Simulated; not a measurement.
# Optical response of Sn

Aim: the dielectric function of Sn, and the optical constants that follow from it. The cell comes from an older database entry, whose edges can differ from later determinations, mostly by under a per cent.

Calculated with an electronic-structure code; DFT, PBE, plane-wave PAW, default files, scalar-relativistic, independent-particle optical response without local fields.

The database entry behind the starting cell differs from later determinations by our own check (about 0.15 % long, nanocrystals), so it need not match the best structure at ambient conditions.

## 1. The starting structure

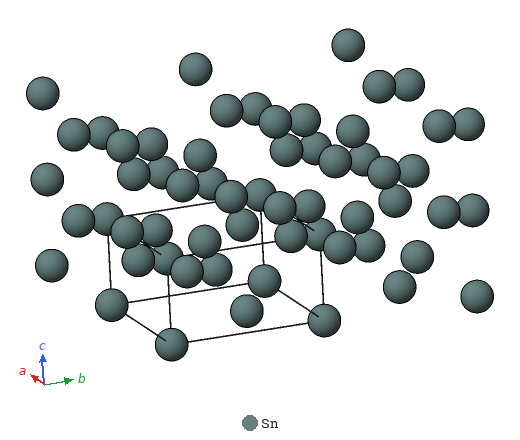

The cell as given, from a free direction (tin teal). 2×2×2 cells are drawn. This picture shows the conventional cell, with its axes. Some periodic images of atoms are drawn too.

## 2. Ground state and bands

The self-consistent density comes first; it also tells whether there is a gap, which decides the occupations and the need for a Drude term.

This step: DFT, PBE, plane-wave PAW, default files, scalar-relativistic, ground state.

Input file input.yaml:

```yaml
crystal:
  lattice:
    - [-2.919644075, 2.919644075, 1.5938]
    - [2.919644075, -2.919644075, 1.5938]
    - [2.919644075, 2.919644075, -1.5938]
  atoms:
    - { symbol: Sn, position: [0.75, 0.25, 0.5] }
    - { symbol: Sn, position: [0.0, 0.0, 0.0] }
kpoints:
  mp_grid: { grid: [8, 8, 8] }
  band_path:
    path:
      - [[0.0, 0.0, 0.0], [0.0, 0.0, 0.5], [-0.5, 0.5, 0.5], [0.0, 0.0, 0.0], [0.32449855, 0.32449855, -0.32449855], [0.25, 0.25, 0.25], [0.0, 0.5, 0.0], [-0.32449855, 0.67550145, 0.32449855], [-0.5, 0.5, 0.5]]
      - [[0.0, 0.0, 0.5], [0.25, 0.25, 0.25]]
    npoints: 6
scf:
  occupations: { method: fermi_dirac, width: 0.05 }
  n_extra_bands: 6
hamiltonian:
  xc: pbe
  pseudopotentials: { kind: paw }
output:
  forces: true
  stress: true
  populations: true
  write_bands: true
  write_density: true
  write_potential: true
  elf: true
  volumetric_format: npy
```

Started as:

```bash
> dft run input.yaml --threads 4 --pin off --max-ram 8192MiB --backend cpu --events-out ev --progress --plain --runs-dir out
```

Numbers of over 12 decimals in the logs are rounded to 6 here.

The log of the run:

```text
scf.n_extra_bands = 6 over 14 filled bands (N_el = 28.0): the run solves 20 bands
Engine: dft, x86_64-unknown-linux-gnu
Pseudopotentials: kind: paw
Pseudopotential: Sn, paw, valence charge 14, recommended cutoff 420 eV (normal), Sn.paw
Functional definition: PBE
  parameter kappa = 0.804
  parameter beta = 0.066725
  exchange = pbe_x(kappa = kappa, mu = beta*pi^2/3)
  correlation = pbe_c(beta = beta)
Crystal: 2 atoms, lattice volume = 54.344 Å³
Basis set: ecut = 420 eV, 1093 PW (Γ), exchange–correlation on 60×60×60 points (8 copies of the dense FFT grid, shifted against one another)
Bands: 20, of which v1, the nominal top of the filled ones, is band 14 counted from 1 (13 counted from 0)
Symmetry: 16 space group operations
Space group: I41/amd (ITA 141), of the structure as read, at distance tolerance 3.8e-5 Å
k-points: 59 of 512
Non-local potential: Sn, projectors of the file, l = 0: 2, l = 1: 2, l = 2: 2, l = 3: 2
PAW form: soft (Blöchl's): semilocal exchange-correlation on the pseudo side does not see the compensation charge
PAW one-centre angular grid: Sn, 590 points (default); XC on 64 Gauss nodes
Initial density: superposition of atomic densities (neutral atoms: chi_scale 0, normalization atom), corrected by the library's trained network
Initial wavefunctions: pseudopotential atomic-orbital guess
Functional: x = pbe(κ = 0.804, μ = 0.219515), c = pbe(β = 0.066725)
SCF iter   1: F=—  HF=-12048.315896 eV  |F-HF|=—  |Δ(HF+E_count)|=         —  Δρ=1.20e-3  dr2=6.07e-4  ethr=1.77e-3  ⟨swp⟩=6.5  Hψ=6264  notcnv=0  defer=6
preconditioner: auto → Kerker (q_TF=auto, 2.443 Å⁻¹)  [metal: Δε(μ)=0.016 eV  Ē_g=21.866 eV  σ=0.050 eV  W_gap=0.08  n_scr=16 (ndim 8)  ℏωp=26.7 eV  f_vac=0.000  D(μ)=1.13/eV (n_scr^D=4)]
SCF iter   2: F=—  HF=-12048.314903 eV  |F-HF|=—  |Δ(HF+E_count)|=   9.93e-4  Δρ=7.45e-4  dr2=2.88e-4  ethr=2.17e-6  ⟨swp⟩=2.0  Hψ=2426  notcnv=0  defer=11
SCF iter   3: F=—  HF=-12048.314867 eV  |F-HF|=—  |Δ(HF+E_count)|=   3.57e-5  Δρ=3.89e-4  dr2=8.45e-5  ethr=1.03e-6  ⟨swp⟩=2.0  Hψ=1941  notcnv=0  defer=11
SCF iter   4: F=—  HF=-12048.314871 eV  |F-HF|=—  |Δ(HF+E_count)|=   4.11e-6  Δρ=1.73e-4  dr2=1.33e-5  ethr=3.02e-7  ⟨swp⟩=2.9  Hψ=1935  notcnv=0  defer=11
SCF iter   5: F=—  HF=-12048.314872 eV  |F-HF|=—  |Δ(HF+E_count)|=   1.17e-6  Δρ=1.00e-4  dr2=3.17e-6  ethr=4.76e-8  ⟨swp⟩=2.0  Hψ=1316  notcnv=0  defer=11
SCF iter   6: F=—  HF=-12048.314871 eV  |F-HF|=—  |Δ(HF+E_count)|=   1.77e-6  Δρ=3.11e-5  dr2=3.25e-7  ethr=1.13e-8  ⟨swp⟩=2.0  Hψ=1705  notcnv=0  defer=11
SCF iter   7: F=-12048.314870 eV  HF=-12048.314870 eV  |F-HF|=2.56e-8  |Δ(HF+E_count)|=   2.08e-7  Δρ=7.82e-6  dr2=1.94e-8  ethr=3.57e-10  ⟨swp⟩=11.6  Hψ=8749  notcnv=0
SCF 1 converged in 7 iterations: F = -12048.314870 eV  dr2 = 1.94e-8
  greatest PAW one-centre occupation: 0.991 electrons in one spin orbital (limit 2), on the Sn atom at site 1 (counted from 0), in its partial waves of l = 2
NSCF: frozen V_eff on 56 k-points
SCF converged after 7 iterations
Free energy (F): -12048.314870 eV
Harris-Foulkes:  -12048.314870 eV  (|F-HF|=2.56e-8)
Internal energy: -12048.305219 eV  (E = F + TS)
E sigma→0 (E₀):  -12048.310045 eV
Entropy (-TS):   -0.009651 eV (-4.826 meV/atom)
Fermi energy:    10.702156 eV
--- Per-component energies (eV) ---
  E_band       = -164.489357
  E_kinetic    = 373.529521
  E_local      = -1701.430504  (includes V_loc(G=0)·N_el)
  E_nonlocal   = -64.709407
  E_hartree    = 1065.403863
  E_xc         = -765.345517
  E_vxc        = -192.400089  (∫ρ·V_xc dr)
  E_paw        = -8272.463702  (= ΣΔE_a)
  E_vpaw       = -710.278288  (= ΣTr[D̂ρ^β])
  E_aug_tail   = -0.000001  (compensation charges beyond the density's cutoff)
  E_ewald      = -2683.289471
  E_smearing   = -0.009651  (= −TS)
  E_closure    = 0.000000  (closes the sum)
  Σ components = -12048.314870   (vs F -12048.314870, Δ=0.00e0)
--- Forces (eV/Å), atoms counted from 1 ---
  atom   1  Sn     0.00000000    -0.00000000     0.00000000
  atom   2  Sn    -0.00000000    -0.00000000    -0.00000000
  max |Σ_I F_I| component: 1.04e-17 eV/Å
--- Stress (GPa, compression-positive) ---
        1.945293       0.000000       0.000000
        0.000000       1.945293      -0.000000
        0.000000      -0.000000       3.293854
  P = ⅓ Tr σ = 2.3948 GPa (23.948 kbar)
--- Band table (eV; the first three rows and the last of 59) ---
  k-point 0: bands = [... 10 lower, -0.3998, 7.1120, 8.7550, 8.7550, 13.7032, 16.9636, 16.9636, 17.5331, ... 2 higher]
  k-point 1: bands = [... 10 lower, -0.2588, 6.0801, 8.9226, 9.5211, 14.3551, 15.8460, 16.2298, 17.4440, ... 2 higher]
  k-point 2: bands = [... 10 lower, 0.1638, 4.5287, 9.4193, 10.4515, 14.2229, 14.8557, 16.1304, 17.0733, ... 2 higher]
  k-point 58: bands = [... 10 lower, 3.1887, 3.1887, 5.9223, 5.9223, 15.7236, 15.7236, 20.1358, 20.1358, ... 2 higher]
--- Löwdin populations: 2 sites ---
  site symbol       q [e]
     0     Sn     13.9702
     1     Sn     13.9702
  spilling = 0.002127 (of n_electrons = 28.000000)
```

Wall time 6.9 s (4 threads of Intel Xeon Platinum 8488C (Sapphire Rapids), shared host); peak memory 0.51 GiB.

Numbers from this step:

| Property | Result |
| --- | --- |
| free energy | -12048.3149 eV |
| Fermi energy | 10.70 eV |
| electrons | 28 |
| symmetry operations | 16 |
| pressure | 2.395 GPa |
| volume | 54.34 Å³ |
| gap on the path | 0 eV |

There are states at the Fermi level within the smearing, so the occupations stay smeared and the carriers get a Drude term. The cell is left with a pressure of 2.4 GPa, as it stands unrelaxed at this level.

The electronic bands at the labelled points (eV, zero at the Fermi level; # counts the bands kept):

```tsv
point	#1	#2	#3	#4	#5	#6	#7	#8
Γ	-11.10	-3.59	-1.95	-1.95	3.00	6.26	6.26	6.83
X	-8.86	-8.86	0.62	0.62	1.62	1.62	6.01	6.01
M	-7.51	-7.51	-4.78	-4.78	5.02	5.02	9.43	9.43
Γ	-11.10	-3.59	-1.95	-1.95	3.00	6.26	6.26	6.83
Z	-6.47	-5.55	-3.02	-2.91	-2.91	3.13	5.59	5.59
P	-5.96	-5.96	-3.51	-3.51	3.60	3.60	3.98	3.98
N	-6.91	-5.38	-2.29	-1.67	-1.13	2.27	2.88	4.71
Z1	-6.47	-5.55	-3.02	-2.91	-2.91	3.13	5.59	5.59
M	-7.51	-7.51	-4.78	-4.78	5.02	5.02	9.43	9.43
jump to X	-8.86	-8.86	0.62	0.62	1.62	1.62	6.01	6.01
P	-5.96	-5.96	-3.51	-3.51	3.60	3.60	3.98	3.98
```

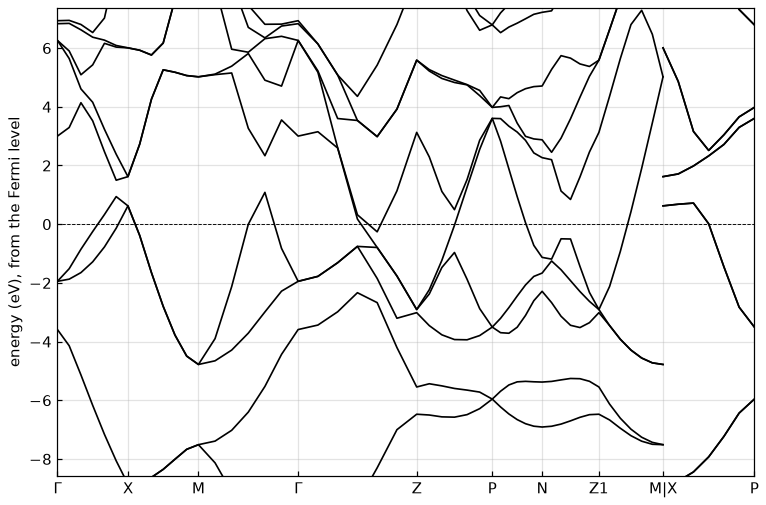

Electronic bands along the path.

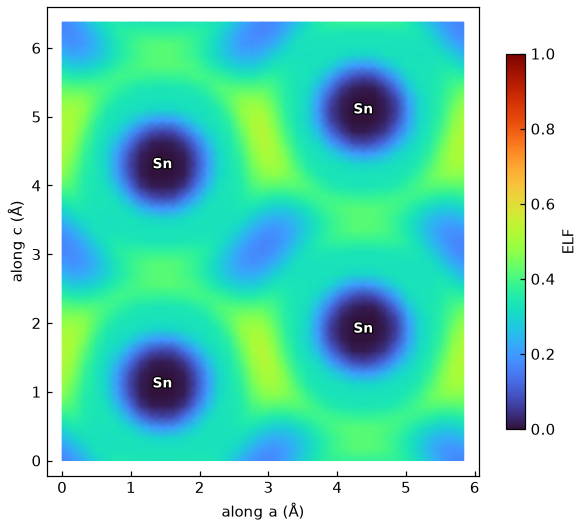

ELF in the ac plane of the conventional cell at fractional y = 0.000, with atoms of Sn within 0.2 Å of it. It is the smooth field of the valence electrons, not physical close to the nuclei. The map starts off the cell's origin, so that atoms lie inside it.

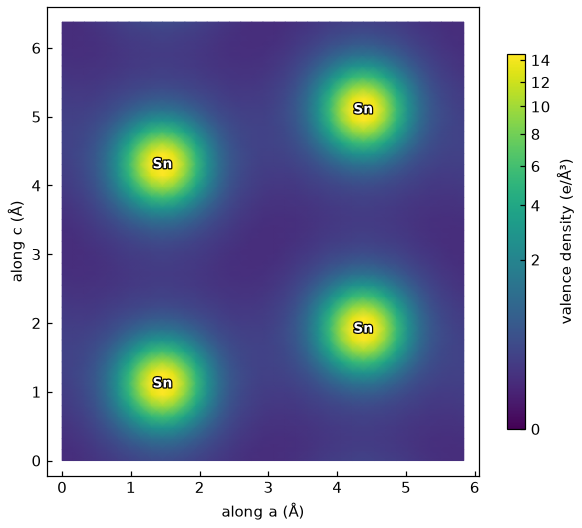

Valence density in the ac plane of the conventional cell at fractional y = 0.000, with atoms of Sn within 0.2 Å of it. It is the smooth field of the valence electrons, not physical close to the nuclei. The map starts off the cell's origin, so that atoms lie inside it. The colour scale is stretched toward low values.

## 3. Spectrum

With the density converged, the vertical transitions are summed over the zone.

This step: DFT, PBE, plane-wave PAW, default files, scalar-relativistic, independent-particle optical response without local fields.

input.yaml, the sections that differ from step 2:

```yaml
kpoints:
  mp_grid: { grid: [10, 10, 10] }
scf:
  occupations: { method: fermi_dirac, width: 0.05 }
output:
  optics:
    e_range: [0, 20]
    de: 0.05
    sigma: 0.15
    drude_damping: 0.03
    nscf_kmesh: { grid: [12, 12, 12] }
    bands: { spectra_wanted_up_to: 20 }
# crystal, hamiltonian: as in step 2
```

The log of the run:

```text
[...]
Crystal: 2 atoms, lattice volume = 54.344 Å³
Basis set: ecut = 420 eV, 1093 PW (Γ)
Bands: 18, of which v1, the nominal top of the filled ones, is band 14 counted from 1 (13 counted from 0)
Symmetry: 16 space group operations
[...]
k-points: 102 of 1000
[...]
SCF iter   1: F=—  HF=-12048.328534 eV  |F-HF|=—  |Δ(HF+E_count)|=         —  Δρ=1.06e-3  dr2=3.43e-4  ethr=1.77e-3  ⟨swp⟩=6.1  Hψ=9407  notcnv=0
[...]
SCF iter   9: F=-12048.327558 eV  HF=-12048.327558 eV  |F-HF|=3.64e-12  |Δ(HF+E_count)|=  6.91e-11  Δρ=2.64e-8  dr2=3.21e-13  ethr=1.00e-12  ⟨swp⟩=2.0  Hψ=5571  notcnv=0
SCF 1 converged in 9 iterations: F = -12048.327558 eV  dr2 = 3.21e-13
[...]
NSCF: frozen V_eff on 163 k-points
output.optics: what the bands over the 46 summed would add to eps1, eps2 and the energy-loss function is held between a lower and an upper bound (7 Lanczos steps). eps1, eps2 and their loss function (loss_summed_bands) are given on every row as the summed bands alone make them. Along an axis, on a row where the two bounds hold the loss function to about 1 % of the greater of itself and 0.5 % of |1/eps|, its cell (loss_completed) is given, with the completed eps1 and eps2 that it is formed of (a cell that is left empty reads nan in the table and null in the record). The two bounds hold it so along every axis on all 400 rows up to 20.000 eV. [rest of the remark cut]
SCF converged after 9 iterations
Free energy (F): -12048.327558 eV
[...]
Internal energy: -12048.319965 eV  (E = F + TS)
E sigma→0 (E₀):  -12048.323762 eV
Entropy (-TS):   -0.007593 eV (-3.797 meV/atom)
Fermi energy:    10.755557 eV
[...]
--- Band table (eV; the first three rows and the last of 102) ---
  k-point 0: bands = [... 10 lower, -0.3987, 7.1116, 8.7572, 8.7572, 13.7057, 16.9655, 16.9655, 17.5331]
  k-point 1: bands = [... 10 lower, -0.3085, 6.3749, 8.8646, 9.3206, 14.1261, 16.1547, 16.4667, 17.5064]
  k-point 2: bands = [... 10 lower, -0.0380, 5.1498, 9.1841, 10.0977, 14.8776, 15.3141, 15.4234, 17.2222]
  k-point 101: bands = [... 10 lower, 3.1893, 3.1893, 5.9245, 5.9245, 15.7234, 15.7234, 20.1373, 20.1373]
```

It took 29 s on 4 threads; peak memory 1.6 GiB.

This step gave:

| Quantity | Value |
| --- | --- |
| main peak of the optical conductivity above 1 eV, first axis | 1.137 eV |
| centre of weight of the strongest loss peak in the window | 13.39 eV |
| Drude plasma energy, first axis | 9.341 eV |
| bands summed | 46 |
| spectra valid up to | 29.43 eV |
| program's estimate of the k-sum error in Im epsilon | 0.39 % |
| electrons in the f-sum | 20.90 |

The Im ε has structure finer than the step of the table below, so its rows give means over 1 eV, whole bins alone (the curve runs from 0.3 to 20 eV). Peaks (eV: height): E ∥ x or y 1.1: 87.8; E ∥ z 1.0: 82.4.

The Im ε by photon energy; means over each step:

```tsv
photon energy (eV)	E ∥ x or y	E ∥ z
1	61.7	57.6
2	17.6	27.7
3	5.22	11.7
4	6.10	6.51
5	4.36	2.75
6	2.01	1.39
7	1.08	0.818
8	0.735	0.615
9	0.599	0.505
10	0.463	0.422
11	0.308	0.353
12	0.226	0.282
13	0.182	0.206
14	0.145	0.142
15	0.102	0.0980
16	0.0769	0.0734
17	0.0711	0.0598
18	0.0566	0.0516
19	0.0498	0.0499
```

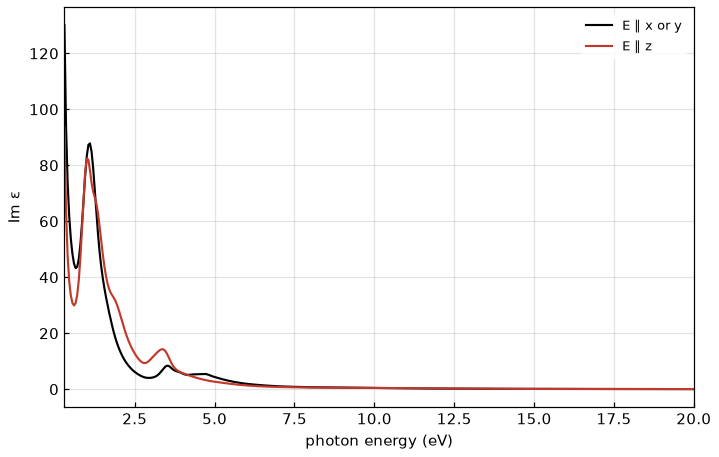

Im ε, plotted against photon energy.

Table of Re ε by photon energy:

```tsv
photon energy (eV)	E ∥ x or y	E ∥ z
1	-47.8	-28.0
2	-39.2	-32.4
3	-12.7	-11.5
4	-8.60	-12.2
5	-6.94	-7.56
6	-5.01	-4.92
7	-3.29	-3.14
8	-2.13	-2.04
9	-1.44	-1.35
10	-1.00	-0.887
11	-0.635	-0.540
12	-0.306	-0.291
13	-0.0604	-0.0756
14	0.125	0.114
15	0.284	0.285
16	0.432	0.433
17	0.556	0.560
18	0.664	0.672
19	0.759	0.774
20	0.863	0.879
```

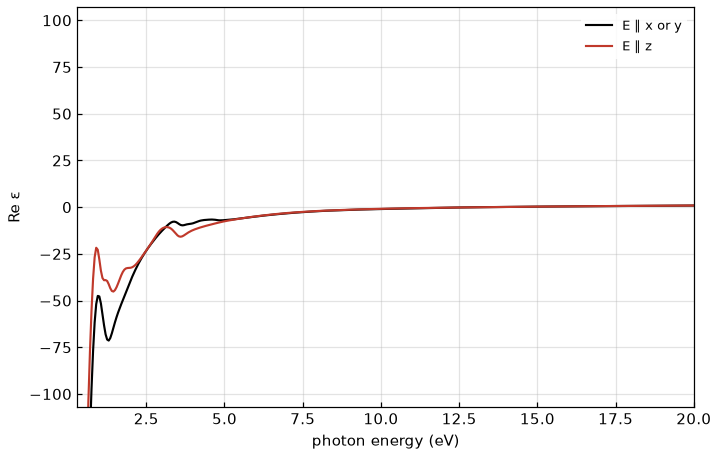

Re ε against photon energy. Below 1 eV the curve runs off the scale.

(Part 1 of 2 ends here.)

[Logs are printed without paths, hosts, clocks, repeated set-up lines and the standing remarks that a program may print on its own settings, such as how far it seeks lower states.]

[Hosts, paths, dates, database ids (printed as entryN), source tags and the programs' standing remarks are cut or masked in the printed files.]
